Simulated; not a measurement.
# Charge states of Ag_B in BN

Ag on a B site (Ag_B) in BN (P6₃mc), in a supercell of 128 atoms. The energies are r²SCAN results of an electronic-structure code. Formation energies are given with chemical potentials of the pure elements. For B that is the B-rich limit. Other conditions shift all charge states alike, by an amount that depends on the compounds of Ag too. The solid line is the lowest formation energy, dotted lines continue each charge state, and the slope is the charge.

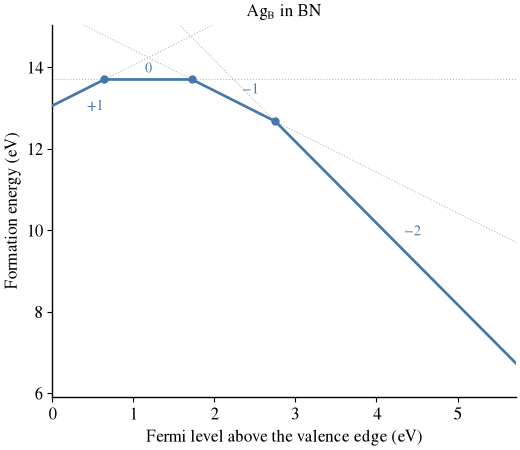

As the Fermi level rises through the gap, the lowest state goes +1 → 0 → −1 → −2. The transition levels are ε(+1/0) = 0.65 eV, ε(0/−1) = 1.72 eV and ε(−1/−2) = 2.75 eV, counted from the valence edge.

Charge states from +1 to −2 were run. Charged states carry corrections for the periodic images and the potential's zero, of up to 0.66 eV. The gap is 5.72 eV in r²SCAN, as a rule still less than the measured one. Ag is taken from the pure element. If one of its compounds is more stable under these conditions, the defect costs more, by the same amount in every charge state.

Values given without a source come from calculations.

Wall times in the study that this comes from, which may hold more runs than are used here, all on 4 threads of Arm Neoverse V1, shared host:

| run | level | formula | atoms | charge | k-mesh | cutoff | runs | wall time |
| --- | --- | --- | --- | --- | --- | --- | --- | --- |
| relaxation of atoms | r2SCAN | AgB63N64 | 128 | -2 | 1×1×1 | 500 eV | 1 | 3.9 min |
| relaxation of atoms | r2SCAN, spin-polarised | AgB63N64 | 128 | -1 | 1×1×1 | 500 eV | 1 | 16 min |
| relaxation of atoms | r2SCAN | AgB63N64 | 128 | 0 | 1×1×1 | 500 eV | 1 | 6.3 min |
| relaxation of atoms | r2SCAN, spin-polarised | AgB63N64 | 128 | 0 | 1×1×1 | 500 eV | 1 | 11 min |
| relaxation of atoms | r2SCAN, spin-polarised | AgB63N64 | 128 | +1 | 1×1×1 | 500 eV | 2 | 7.7 to 9.8 min each |
| relaxation of atoms | r2SCAN | BN | 16 | 0 | 2×2×2 | 500 eV | 1 | 4.3 s |
| SCF and bands | r2SCAN | BN | 4 | 0 | 12×12×7 | 500 eV | 2 | 5.1 s each |
| SCF, from a saved state | r2SCAN | AgB63N64 | 128 | -2 | 2×2×2 | 500 eV | 1 | 3.5 min |
| SCF, from a saved state | r2SCAN | AgB63N64 | 128 | 0 | 2×2×2 | 500 eV | 5 | 3.7 to 4.4 min each |
| SCF and fields at the nuclei, from a saved state | r2SCAN, spin-polarised | AgB63N64 | 128 | -1 | 2×2×2 | 500 eV | 1 | 9.8 min |
| SCF and fields at the nuclei, from a saved state | r2SCAN, spin-polarised | AgB63N64 | 128 | 0 | 2×2×2 | 500 eV | 1 | 9.9 min |
| SCF and fields at the nuclei, from a saved state | r2SCAN, spin-polarised | AgB63N64 | 128 | +1 | 2×2×2 | 500 eV | 2 | 7.6 to 8.3 min each |
| SCF | r2SCAN | BN | 16 | 0 | 4×4×4 | 500 eV | 1 | 5.6 s |
| place-levels (post-processing) | r2SCAN | AgB63N64 | 128 | 0 | – | – | 1 | 0.95 s |

Each time is that of one step. Some steps read the files of earlier runs, which need not all be listed here.
